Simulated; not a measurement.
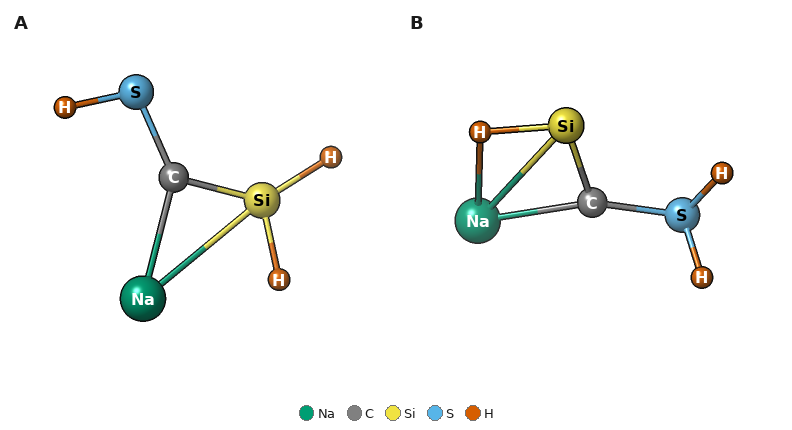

2 stationary structures of one formula. Geometries: PBE0-D4/def2-TZVP. Electronic energies: RHF-CCSD(T) (frozen core)/def2-TZVPP, without zero-point energy. No frequency run is at hand to confirm each as a minimum. Each is one conformer, not always the lowest.

Which structure is the most stable?

A is lowest (C1); B lies 142.0 kJ/mol above it (C1).

Give E(B) − E(A) in kJ/mol at these levels too: B3LYP-D4/def2-TZVPP; RHF-CCSD(T) (frozen core)/def2-TZVPP; PBE-D4/def2-TZVPP; r2SCAN-D4/def2-TZVPP; PBE0-D4/def2-TZVPP; PBE0-D4/def2-TZVP; ωB97M-V/def2-TZVPP.

```json
{"level": "B3LYP-D4/def2-TZVPP", "E(B) − E(A) (kJ/mol)": "+136.4"}
{"level": "RHF-CCSD(T) (frozen core)/def2-TZVPP", "E(B) − E(A) (kJ/mol)": "+142.0"}
{"level": "PBE-D4/def2-TZVPP", "E(B) − E(A) (kJ/mol)": "+127.0"}
{"level": "r2SCAN-D4/def2-TZVPP", "E(B) − E(A) (kJ/mol)": "+139.4"}
{"level": "PBE0-D4/def2-TZVPP", "E(B) − E(A) (kJ/mol)": "+133.8"}
{"level": "PBE0-D4/def2-TZVP", "E(B) − E(A) (kJ/mol)": "+134.3"}
{"level": "ωB97M-V/def2-TZVPP", "E(B) − E(A) (kJ/mol)": "+136.3"}
```

Timing: 14 timed runs behind this (inputs of 7 atoms) took 0.95 to 26 s of wall time each (median 1.8 s), on 2 threads of AMD EPYC 9R45. Of these: PBE-D4/def2-TZVPP (2 runs), 0.95 to 1 s each; PBE0-D4/def2-TZVP relaxation, 26 s. This isn't a like-for-like benchmark. The hosts were shared, and the program was a development build.
